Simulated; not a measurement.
# Zn2Os: which structure is lowest, part 3 of 4

Which of 2 starting structures gives the lowest energy for Zn2Os? Each is relaxed alike.

DFT PBE, scalar-relativistic, plane waves, PAW.

## 4. The relaxation (candidate A)

input.yaml

```yaml
crystal:
  lattice:
    - [4.2769001246, 0.0, 0.0]
    - [-2.1384500623, 3.7039041574, 0.0]
    - [0.0, 0.0, 2.6432981018]
  atoms:
    - { symbol: Zn, position: [0.3333333333, 0.6666666667, 0.5] }
    - { symbol: Zn, position: [0.6666666667, 0.3333333333, 0.5] }
    - { symbol: Os, position: [0.0, 0.0, 0.0] }
basis:
  ecutwfc: 420
kpoints:
  mp_grid: { grid: [12, 12, 18] }
hamiltonian:
  xc: pbe
scf:
  occupations: { method: gaussian, width: 0.1 }
output:
  forces: true
  stress: true
  eigenvalues: true
relax:
  adjacent_minimum: "off"
  f_tol: 0.01
  max_steps: 80
  cell: { stress_tol: 0.05 }
```

Run with:

```bash
dft run input.yaml --threads 1 --pin off --max-ram 2560MiB --backend cpu --events-out ev --progress --plain --runs-dir out
```

The program printed:

```text
Warning: RAYON_NUM_THREADS=1 ignored (pool sized by the plan → 1); use --threads N
Engine: dft, aarch64-unknown-linux-gnu
Pseudopotentials: kind: paw
Pseudopotential: Zn, paw, valence charge 12, recommended cutoff 420 eV (normal), Zn.paw
Pseudopotential: Os, paw, valence charge 16, recommended cutoff 420 eV (normal), Os.paw
Functional definition: PBE
  parameter kappa = 0.804
  parameter beta = 0.06672455060314922
  exchange = pbe_x(kappa = kappa, mu = beta*pi^2/3)
  correlation = pbe_c(beta = beta)
Crystal: 3 atoms, lattice volume = 41.873 Å³
Basis set: ecut = 420 eV, 795 PW (Γ), exchange–correlation on 60×60×36 points (8 copies of the dense FFT grid, shifted against one another)
Bands: 24, of which v1, the nominal top of the filled ones, is band 20 counted from 1 (19 counted from 0)
Symmetry: 24 space group operations
Space group: P6/mmm (ITA 191), of the structure as read, at distance tolerance 3.5e-5 Å
k-points: 190 of 2592
Non-local potential: Zn, projectors of the file, l = 0: 2, l = 1: 2, l = 2: 3, l = 3: 1
Non-local potential: Os, projectors of the file, l = 0: 3, l = 1: 2, l = 2: 2, l = 3: 1
PAW form: soft (Blöchl's): semilocal exchange-correlation on the pseudo side does not see the compensation charge
PAW one-centre angular grid: Zn, 590 points (default); XC on 64 Gauss nodes
PAW one-centre angular grid: Os, 590 points (default); XC on 64 Gauss nodes
Initial density: superposition of atomic densities (neutral atoms: chi_scale 0, normalization atom), corrected by the library's trained network
Initial wavefunctions: pseudopotential atomic-orbital guess
Functional: x = pbe(κ = 0.804, μ = 0.2195149727645171), c = pbe(β = 0.06672455060314922)
SCF iter   1: F=—  HF=-18022.102928 eV  |F-HF|=—  |Δ(HF+E_count)|=         —  Δρ=6.48e-3  dr2=2.58e-2  ethr=1.77e-3  ⟨swp⟩=5.3  Hψ=18446  notcnv=0
preconditioner: auto → none  [metal: Δε(μ)=0.015 eV  Ē_g=9.490 eV  σ=0.100 eV  W_gap=0.09  n_scr=8 (ndim 8)  ℏωp=32.5 eV  f_vac=0.000  D(μ)=1.23/eV (n_scr^D=6)  sad-step TF]
SCF iter   2: F=—  HF=-18022.100575 eV  |F-HF|=—  |Δ(HF+E_count)|=   2.35e-3  Δρ=3.88e-3  dr2=1.31e-2  ethr=6.45e-5  ⟨swp⟩=1.1  Hψ=6095  notcnv=0
SCF iter   3: F=—  HF=-18022.098391 eV  |F-HF|=—  |Δ(HF+E_count)|=   2.18e-3  Δρ=2.14e-3  dr2=1.12e-3  ethr=3.28e-5  ⟨swp⟩=2.6  Hψ=7908  notcnv=0
SCF iter   4: F=—  HF=-18022.097812 eV  |F-HF|=—  |Δ(HF+E_count)|=   5.78e-4  Δρ=4.19e-4  dr2=3.94e-5  ethr=2.80e-6  ⟨swp⟩=2.0  Hψ=7218  notcnv=0
SCF iter   5: F=—  HF=-18022.097769 eV  |F-HF|=—  |Δ(HF+E_count)|=   4.37e-5  Δρ=7.93e-5  dr2=6.83e-7  ethr=9.84e-8  ⟨swp⟩=2.0  Hψ=7524  notcnv=0
SCF iter   6: F=—  HF=-18022.097771 eV  |F-HF|=—  |Δ(HF+E_count)|=   2.67e-6  Δρ=2.81e-5  dr2=2.24e-7  ethr=2.50e-10  ⟨swp⟩=6.2  Hψ=22706  notcnv=0
SCF iter   7: F=-18022.097771 eV  HF=-18022.097771 eV  |F-HF|=2.74e-9  |Δ(HF+E_count)|=   1.31e-8  Δρ=2.78e-6  dr2=2.79e-9  ethr=2.50e-10  ⟨swp⟩=4.2  Hψ=16660  notcnv=0
SCF 1 converged in 7 iterations: F = -18022.097771 eV  dr2 = 2.79e-9
relax step   1: F+E_penalty+E_count = -18022.09777126 eV  Δ(F+E_penalty+E_count) = +0.000e0 eV  max|allowed force component| = 9.252e-17 eV/Å  Δτ_max = 0.0000 Å  P = -0.029 GPa  Ω = 41.873 Å³  (7 SCF iters, dr2 threshold 1.00e-7 eV, accepted)
Crystal: 3 atoms, lattice volume = 41.834 Å³
Initial density: handed on by an earlier stage of this run
Initial wavefunctions: those handed on with the density
iter 1 solved again at ethr=1.52e-7 eV; its pass at ethr=3.10e-3 eV (dr2=6.08e-5 eV) is discarded
SCF iter   1: F=—  HF=-18022.098854 eV  |F-HF|=—  |Δ(HF+E_count)|=         —  Δρ=3.86e-4  dr2=3.49e-5  ethr=1.52e-7  ⟨swp⟩=3.1  Hψ=24954  notcnv=0
preconditioner: auto → none  [metal: Δε(μ)=0.009 eV  Ē_g=9.436 eV  σ=0.100 eV  W_gap=0.05  n_scr=8 (ndim 8)  ℏωp=32.5 eV  f_vac=0.000  D(μ)=1.20/eV (n_scr^D=6)]
SCF iter   2: F=—  HF=-18022.098824 eV  |F-HF|=—  |Δ(HF+E_count)|=   3.04e-5  Δρ=1.70e-4  dr2=4.93e-6  ethr=8.72e-8  ⟨swp⟩=1.9  Hψ=5808  notcnv=0
SCF iter   3: F=—  HF=-18022.098824 eV  |F-HF|=—  |Δ(HF+E_count)|=   2.80e-7  Δρ=5.24e-5  dr2=6.95e-7  ethr=1.23e-8  ⟨swp⟩=2.1  Hψ=7298  notcnv=0
iter 4 did not close the SCF: its close was put off for the readings that it lacked (scf_convergence_deferred on its scf_iter line)
SCF iter   4: F=-18022.098823 eV  HF=-18022.098823 eV  |F-HF|=5.02e-10  |Δ(HF+E_count)|=   2.73e-7  Δρ=9.92e-6  dr2=1.18e-8  ethr=1.74e-9  ⟨swp⟩=2.0  Hψ=7381  notcnv=0
iter 5 did not close the SCF: its close was put off for the readings that it lacked (scf_convergence_deferred on its scf_iter line)
SCF iter   5: F=-18022.098823 eV  HF=-18022.098823 eV  |F-HF|=4.29e-10  |Δ(HF+E_count)|=   4.48e-9  Δρ=2.61e-6  dr2=6.22e-10  ethr=2.95e-11  ⟨swp⟩=2.1  Hψ=7467  notcnv=0
SCF iter   6: F=-18022.098823 eV  HF=-18022.098823 eV  |F-HF|=3.64e-12  |Δ(HF+E_count)|=  5.02e-10  Δρ=2.17e-7  dr2=1.06e-11  ethr=1.56e-12  ⟨swp⟩=1.2  Hψ=13095  notcnv=0
SCF 2 converged in 6 iterations: F = -18022.098823 eV  dr2 = 1.06e-11
relax step   2: F+E_penalty+E_count = -18022.09882339 eV  Δ(F+E_penalty+E_count) = -1.052e-3 eV  max|allowed force component| = 5.243e-17 eV/Å  Δτ_max = 0.0000 Å  P = +0.253 GPa  Ω = 41.834 Å³  energy of the carried Pulay correction = +3.686e-5 eV  (6 SCF iters, dr2 threshold 3.00e-7 eV, accepted)
Crystal: 3 atoms, lattice volume = 41.918 Å³
iter 1 solved again at ethr=1.72e-8 eV; its pass at ethr=3.10e-3 eV (dr2=6.89e-6 eV) is discarded
SCF iter   1: F=—  HF=-18022.098826 eV  |F-HF|=—  |Δ(HF+E_count)|=         —  Δρ=1.88e-4  dr2=9.11e-6  ethr=1.72e-8  ⟨swp⟩=3.2  Hψ=25160  notcnv=0
preconditioner: auto → none  [metal: Δε(μ)=0.008 eV  Ē_g=9.422 eV  σ=0.100 eV  W_gap=0.04  n_scr=8 (ndim 8)  ℏωp=32.4 eV  f_vac=0.000  D(μ)=1.20/eV (n_scr^D=6)]
SCF iter   2: F=—  HF=-18022.098799 eV  |F-HF|=—  |Δ(HF+E_count)|=   2.69e-5  Δρ=3.41e-5  dr2=2.35e-7  ethr=1.72e-8  ⟨swp⟩=2.0  Hψ=7014  notcnv=0
iter 3 did not close the SCF: its close was put off for the readings that it lacked (scf_convergence_deferred on its scf_iter line)
SCF iter   3: F=-18022.098798 eV  HF=-18022.098798 eV  |F-HF|=1.06e-7  |Δ(HF+E_count)|=   3.86e-7  Δρ=2.86e-5  dr2=1.83e-7  ethr=5.87e-10  ⟨swp⟩=2.0  Hψ=7596  notcnv=0
iter 4 did not close the SCF: its close was put off for the readings that it lacked (scf_convergence_deferred on its scf_iter line)
SCF iter   4: F=-18022.098798 eV  HF=-18022.098798 eV  |F-HF|=1.83e-8  |Δ(HF+E_count)|=   4.63e-8  Δρ=1.17e-5  dr2=3.13e-8  ethr=4.57e-10  ⟨swp⟩=1.3  Hψ=4965  notcnv=0
iter 5 did not close the SCF: its close was put off for the readings that it lacked (scf_convergence_deferred on its scf_iter line)
SCF iter   5: F=-18022.098798 eV  HF=-18022.098798 eV  |F-HF|=5.75e-10  |Δ(HF+E_count)|=   8.40e-9  Δρ=2.38e-6  dr2=1.18e-9  ethr=7.83e-11  ⟨swp⟩=2.6  Hψ=7245  notcnv=0
SCF iter   6: F=-18022.098798 eV  HF=-18022.098798 eV  |F-HF|=1.46e-11  |Δ(HF+E_count)|=  2.29e-10  Δρ=3.49e-7  dr2=2.50e-11  ethr=2.95e-12  ⟨swp⟩=1.5  Hψ=12714  notcnv=0
SCF 3 converged in 6 iterations: F = -18022.098798 eV  dr2 = 2.50e-11
relax step   3: F+E_penalty+E_count = -18022.09879843 eV  Δ(F+E_penalty+E_count) = +2.496e-5 eV  max|allowed force component| = 2.159e-17 eV/Å  Δτ_max = 0.0000 Å  P = -0.093 GPa  Ω = 41.918 Å³  energy of the carried Pulay correction = -3.888e-5 eV  (6 SCF iters, dr2 threshold 2.27e-7 eV, accepted)
Crystal: 3 atoms, lattice volume = 41.896 Å³
iter 1 solved again at ethr=1.04e-9 eV; its pass at ethr=3.10e-3 eV (dr2=4.15e-7 eV) is discarded
SCF iter   1: F=—  HF=-18022.098850 eV  |F-HF|=—  |Δ(HF+E_count)|=         —  Δρ=4.76e-5  dr2=5.78e-7  ethr=1.04e-9  ⟨swp⟩=2.9  Hψ=24535  notcnv=0
preconditioner: auto → none  [metal: Δε(μ)=0.008 eV  Ē_g=9.424 eV  σ=0.100 eV  W_gap=0.04  n_scr=8 (ndim 8)  ℏωp=32.5 eV  f_vac=0.000  D(μ)=1.20/eV (n_scr^D=6)]
SCF iter   2: F=—  HF=-18022.098825 eV  |F-HF|=—  |Δ(HF+E_count)|=   2.46e-5  Δρ=8.80e-6  dr2=1.76e-8  ethr=1.04e-9  ⟨swp⟩=2.0  Hψ=7076  notcnv=0
iter 3 did not close the SCF: its close was put off for the readings that it lacked (scf_convergence_deferred on its scf_iter line)
SCF iter   3: F=-18022.098825 eV  HF=-18022.098825 eV  |F-HF|=6.52e-9  |Δ(HF+E_count)|=   2.45e-8  Δρ=7.08e-6  dr2=1.13e-8  ethr=4.40e-11  ⟨swp⟩=2.0  Hψ=7597  notcnv=0
iter 4 did not close the SCF: its close was put off for the readings that it lacked (scf_convergence_deferred on its scf_iter line)
SCF iter   4: F=-18022.098825 eV  HF=-18022.098825 eV  |F-HF|=1.19e-9  |Δ(HF+E_count)|=   2.82e-9  Δρ=2.95e-6  dr2=2.04e-9  ethr=2.83e-11  ⟨swp⟩=1.2  Hψ=4733  notcnv=0
iter 5 did not close the SCF: its close was put off for the readings that it lacked (scf_convergence_deferred on its scf_iter line)
SCF iter   5: F=-18022.098825 eV  HF=-18022.098825 eV  |F-HF|=2.91e-11  |Δ(HF+E_count)|=  5.53e-10  Δρ=5.71e-7  dr2=6.82e-11  ethr=5.11e-12  ⟨swp⟩=2.6  Hψ=7290  notcnv=0
SCF iter   6: F=-18022.098825 eV  HF=-18022.098825 eV  |F-HF|=0.00e0  |Δ(HF+E_count)|=  1.46e-11  Δρ=8.01e-8  dr2=1.28e-12  ethr=1.00e-12  ⟨swp⟩=1.9  Hψ=10946  notcnv=0
SCF 4 converged in 6 iterations: F = -18022.098825 eV  dr2 = 1.28e-12
relax step   4: F+E_penalty+E_count = -18022.09882521 eV  Δ(F+E_penalty+E_count) = -2.678e-5 eV  max|allowed force component| = 1.126e-16 eV/Å  Δτ_max = 0.0000 Å  P = -0.000 GPa  Ω = 41.896 Å³  energy of the carried Pulay correction = -1.883e-5 eV  (6 SCF iters, dr2 threshold 2.48e-8 eV, accepted)
Initial wavefunctions: pseudopotential atomic-orbital guess (no wavefunctions were taken with the density)
iter 1 solved again at ethr=1.36e-7 eV; its pass at ethr=3.10e-3 eV (dr2=5.42e-5 eV) is discarded
SCF iter   1: F=—  HF=-18022.098854 eV  |F-HF|=—  |Δ(HF+E_count)|=         —  Δρ=1.36e-5  dr2=1.19e-8  ethr=1.36e-7  ⟨swp⟩=3.0  Hψ=30626  notcnv=0
eigensolver tolerance schedule: the retry pair's looser diagonalisation over-reported the residual by 4573.55 of it (diagonalisation noise at 0.25 of the residual, at the tolerance the schedule requests for it); recorded, not acted on — ethr = c·dr2/N_el stays at c = 1.0e-1
SCF iter   2: F=—  HF=-18022.098830 eV  |F-HF|=—  |Δ(HF+E_count)|=   2.40e-5  Δρ=6.73e-6  dr2=3.43e-9  ethr=2.96e-11  ⟨swp⟩=2.8  Hψ=9656  notcnv=0
SCF iter   3: F=—  HF=-18022.098830 eV  |F-HF|=—  |Δ(HF+E_count)|=   4.36e-9  Δρ=2.02e-6  dr2=1.05e-9  ethr=8.59e-12  ⟨swp⟩=2.0  Hψ=7583  notcnv=0
iter 4 did not close the SCF: its close was put off for the readings that it lacked (scf_convergence_deferred on its scf_iter line)
SCF iter   4: F=-18022.098830 eV  HF=-18022.098830 eV  |F-HF|=1.09e-11  |Δ(HF+E_count)|=  2.66e-10  Δρ=3.37e-7  dr2=2.97e-11  ethr=2.61e-12  ⟨swp⟩=2.0  Hψ=7185  notcnv=0
iter 5 did not close the SCF: its close was put off for the readings that it lacked (scf_convergence_deferred on its scf_iter line)
SCF iter   5: F=-18022.098830 eV  HF=-18022.098830 eV  |F-HF|=3.64e-12  |Δ(HF+E_count)|=  7.28e-12  Δρ=1.63e-7  dr2=5.10e-12  ethr=1.00e-12  ⟨swp⟩=1.0  Hψ=4560  notcnv=0
iter 6 did not close the SCF: its close was put off for the readings that it lacked (scf_convergence_deferred on its scf_iter line)
SCF iter   6: F=-18022.098830 eV  HF=-18022.098830 eV  |F-HF|=3.64e-12  |Δ(HF+E_count)|=  3.64e-12  Δρ=2.23e-8  dr2=6.38e-14  ethr=1.00e-12  ⟨swp⟩=1.0  Hψ=4560  notcnv=0
iter 7 did not close the SCF: its close was put off for the readings that it lacked (scf_convergence_deferred on its scf_iter line)
SCF iter   7: F=-18022.098830 eV  HF=-18022.098830 eV  |F-HF|=0.00e0  |Δ(HF+E_count)|=    0.00e0  Δρ=4.25e-9  dr2=7.13e-15  ethr=1.00e-12  ⟨swp⟩=1.0  Hψ=4560  notcnv=0
SCF iter   8: F=-18022.098830 eV  HF=-18022.098830 eV  |F-HF|=0.00e0  |Δ(HF+E_count)|=    0.00e0  Δρ=1.00e-9  dr2=3.45e-16  ethr=1.00e-12  ⟨swp⟩=2.8  Hψ=14451  notcnv=0
SCF 5 converged in 8 iterations: F = -18022.098830 eV  dr2 = 3.45e-16
relax step   5: F+E_penalty+E_count = -18022.09883035 eV  Δ(F+E_penalty+E_count) = -5.142e-6 eV  max|allowed force component| = 1.049e-16 eV/Å  Δτ_max = 0.0000 Å  P = +0.000 GPa  Ω = 41.896 Å³  stress off target by 2.28e-3 GPa  SCF on the basis re-selected at this cell (its energy is not comparable with the rows above)  (8 SCF iters)
basis re-selected at this cell: Δ(F+E_penalty+E_count) = -5.142e-6 eV, ΔP = +0.000 GPa vs the last step (what re-selecting the basis moved, of the pressure what is left beyond the Pulay correction that the steps carried, after the strain that the cell walked since its last selection, with what the two solves' SCF thresholds leave and, on support functions, any second-order correction that the steps lacked; it is no measure of the basis error at this ecutwfc). This SCF's stress stands 2.28e-3 GPa from its target on what of the cell is left free (relax.cell.stress_tol is 5.00e-2 GPa) and its largest allowed force component is 1.05e-16 eV/Å (relax.f_tol is 1.00e-2 eV/Å): within both
SCF converged after 8 iterations
Free energy (F): -18022.098830 eV
Harris-Foulkes:  -18022.098830 eV  (|F-HF|=0.00e0)
Internal energy: -18022.092846 eV  (E = F + TS)
E sigma→0 (E₀):  -18022.095838 eV
Entropy (-TS):   -0.005984 eV (-1.995 meV/atom)
Fermi energy:    16.383819 eV
--- Per-component energies (eV) ---
  E_band       = 27.832958
  E_kinetic    = 826.161385
  E_local      = -3798.600072  (includes V_loc(G=0)·N_el)
  E_nonlocal   = 1219.335377
  E_hartree    = 1581.926739
  E_xc         = -542.822105
  E_vxc        = -390.265430  (∫ρ·V_xc dr)
  E_paw        = -12661.317607  (= ΣΔE_a)
  E_vpaw       = -992.651059  (= ΣTr[D̂ρ^β])
  E_aug_tail   = -0.000720  (compensation charges beyond the density's cutoff)
  E_ewald      = -4646.775844
  E_smearing   = -0.005984  (= −TS)
  E_closure    = -0.000000  (closes the sum)
  Σ components = -18022.098830   (vs F -18022.098830, Δ=0.00e0)
--- Forces (eV/Å), atoms counted from 1 ---
  atom   1  Zn    -0.00000000    -0.00000000     0.00000000
  atom   2  Zn    -0.00000000     0.00000000     0.00000000
  atom   3  Os     0.00000000     0.00000000     0.00000000
  max |Σ_I F_I| component: 2.78e-17 eV/Å
--- Stress (GPa, compression-positive) ---
       -0.000918       0.000000       0.000000
       -0.000000      -0.000918       0.000000
        0.000000       0.000000       0.002278
  P = ⅓ Tr σ = 0.0001 GPa (0.001 kbar)
--- Band table (eV; the first three rows and the last of 190) ---
  k-point 0: bands = ["-69.3919", "-28.7421", "-28.7421", "-28.6497", "5.8196", "8.3648", "8.8592", "9.0049", "9.0049", "9.0945", "9.0945", "9.3617", "9.3617", "9.6645", "9.6645", "11.9454", "12.7385", "12.7385", "17.2157", "17.2157", "18.1855", "19.4685", "19.4685", "22.2470"]
  k-point 1: bands = ["-69.3904", "-28.7397", "-28.7397", "-28.6729", "5.8986", "8.3912", "8.8926", "9.0011", "9.0011", "9.0899", "9.0899", "9.3326", "9.3326", "9.6530", "9.6530", "12.0719", "12.8158", "12.8158", "16.9110", "16.9110", "18.2274", "19.8001", "19.8001", "22.2373"]
  k-point 2: bands = ["-69.3862", "-28.7393", "-28.7327", "-28.7327", "6.1313", "8.4668", "8.9841", "8.9841", "8.9896", "9.0760", "9.0760", "9.2609", "9.2609", "9.6199", "9.6199", "12.4452", "13.0366", "13.0366", "16.2821", "16.2821", "18.3546", "20.5155", "20.5155", "22.2033"]
  k-point 189: bands = ["-69.3434", "-29.3864", "-28.6638", "-28.6638", "8.2748", "8.6651", "8.8732", "8.8732", "8.9010", "8.9010", "9.4256", "9.5482", "9.5482", "9.9341", "11.7227", "11.7227", "14.1066", "14.1066", "16.1982", "16.2716", "18.1140", "18.1140", "19.5413", "19.5413"]
--- Relaxed structure (4 steps of the walk, 4 accepted, 1 SCFs on fresh bases) ---
  F+E_penalty+E_count = -18022.09883035 eV   max|allowed force component| = 1.049e-16 eV/Å   (the final SCF, on the basis selected at the relaxed cell)
  cell:  # Å, volume = 41.8961 Å³
    - [4.287354618762019, 2.3720541366680306e-34, 0.0]
    - [-2.1436773093810095, 3.712958014880456, 0.0]
    - [0.0, 0.0, 2.631868326512141]
  atoms:
    - { symbol: Zn, position: [0.33333333333333326, 0.6666666666666665, 0.4999999999999999] }
    - { symbol: Zn, position: [0.6666666666666666, 0.33333333333333326, 0.4999999999999999] }
    - { symbol: Os, position: [4.977516712253654e-36, -5.055292498990791e-36, 0.0] }
```

It took 59 s on 1 thread of Arm Neoverse V1, shared host; peak memory 0.45 GiB.

Relaxation path:

| step | E - E(step 1) (eV/cell) | largest force component (eV/Å) | pressure (GPa) | volume (Å³) |
| --- | --- | --- | --- | --- |
| 1 | 0.0000 | 0.0000 | -0.03 | 41.87 |
| 2 | -0.0011 | 0.0000 | 0.25 | 41.83 |
| 3 | -0.0010 | 0.0000 | -0.09 | 41.92 |
| 4 | -0.0011 | 0.0000 | 0.00 | 41.90 |
| 5 | -0.0011 | 0.0000 | 0.00 | 41.90 |

Step 1 is the start. Step 5 repeats the geometry before it on a plane-wave basis chosen anew for that cell, so its energy need not be comparable with the rows above.

|  | before | after | change |
| --- | --- | --- | --- |
| a (Å) | 4.277 | 4.287 | +0.2 % |
| b (Å) | 4.277 | 4.287 | +0.2 % |
| c (Å) | 2.643 | 2.632 | -0.4 % |
| volume (Å³/atom) | 13.96 | 13.97 | +0.1 % |
| shortest distance (Å) | 2.469 | 2.475 | +0.2 % |
| space group (0.01 Å) | P6/mmm | P6/mmm | same |

The run keeps the 24 symmetry operations of the start, so it could not have lowered the symmetry.

## 5. Candidate B: Hg2Rh type (P4/mmm, No. 123)

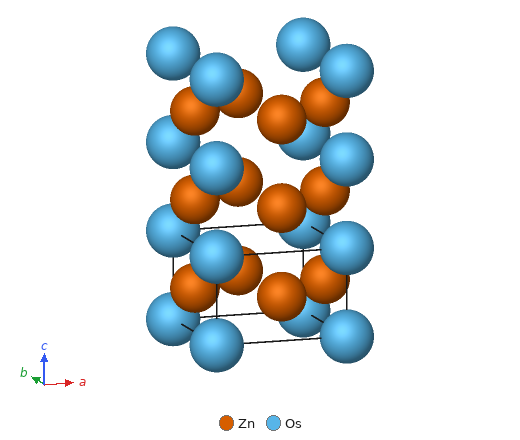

The start of candidate B, seen slightly off an axis (zinc orange, osmium blue); 1×1×3 cells, with atoms on the faces drawn twice.

```cif
data_structure
_symmetry_space_group_name_H-M 'P4/mmm'
_symmetry_Int_Tables_number 123
_cell_length_a 3.9545
_cell_length_b 3.9545
_cell_length_c 2.6051
_cell_angle_alpha 90.000
_cell_angle_beta 90.000
_cell_angle_gamma 90.000
_cell_volume 40.74
loop_
_atom_site_label
_atom_site_type_symbol
_atom_site_symmetry_multiplicity
_atom_site_Wyckoff_symbol
_atom_site_fract_x
_atom_site_fract_y
_atom_site_fract_z
_atom_site_occupancy
Zn1 Zn 2 e 0.00000 0.50000 0.50000 1
Os1 Os 1 a 0.00000 0.00000 0.00000 1
```

## 6. A first look at the start (candidate B)

input.yaml

```yaml
crystal:
  lattice:
    - [3.9545065256, 0.0, 0.0]
    - [0.0, 3.9545065256, 0.0]
    - [0.0, 0.0, 2.6050561555]
  atoms:
    - { symbol: Zn, position: [0.0, 0.5, 0.5] }
    - { symbol: Zn, position: [0.5, 0.0, 0.5] }
    - { symbol: Os, position: [0.0, 0.0, 0.0] }
basis:
  ecutwfc: 420
kpoints:
  mp_grid: { grid: [4, 4, 8] }
hamiltonian:
  xc: pbe
scf:
  occupations: { method: gaussian, width: 0.1 }
  lower_state_search: "off"
output:
  forces: true
  stress: true
  eigenvalues: true
```

Run with:

```bash
dft run input.yaml --threads 1 --pin off --max-ram 2560MiB --backend cpu --events-out ev --progress --plain --runs-dir out
```

The program printed (excerpt; [...] marks lines left out):

```text
[...]
SCF converged after 7 iterations
Free energy (F): -18020.205307 eV
[...]
E sigma→0 (E₀):  -18020.197559 eV
Entropy (-TS):   -0.015495 eV (-5.165 meV/atom)
Fermi energy:    16.549748 eV
[...]
--- Forces (eV/Å), atoms counted from 1 ---
  atom   1  Zn     0.00000000    -0.00000000     0.00000000
  atom   2  Zn     0.00000000    -0.00000000     0.00000000
  atom   3  Os    -0.00000000    -0.00000000     0.00000000
[...]
--- Stress (GPa, compression-positive) ---
       59.051947       0.000000       0.000000
        0.000000      59.051947       0.000000
        0.000000       0.000000      55.508742
  P = ⅓ Tr σ = 57.8709 GPa (578.709 kbar)
--- Band table (eV; the first three rows and the last of 30) ---
[... band rows left out ...]
[...]
```

Wall time 2.2 s (1 thread of Arm Neoverse V1, shared host); peak memory 0.32 GiB.

From the probe: pressure 57.9 GPa, largest force 0.00 eV/Å, gap on this mesh none (metal). With stress or forces this large, a rough relaxation on a coarse mesh goes ahead of the careful one.

(Continued in part 4 of 4.)
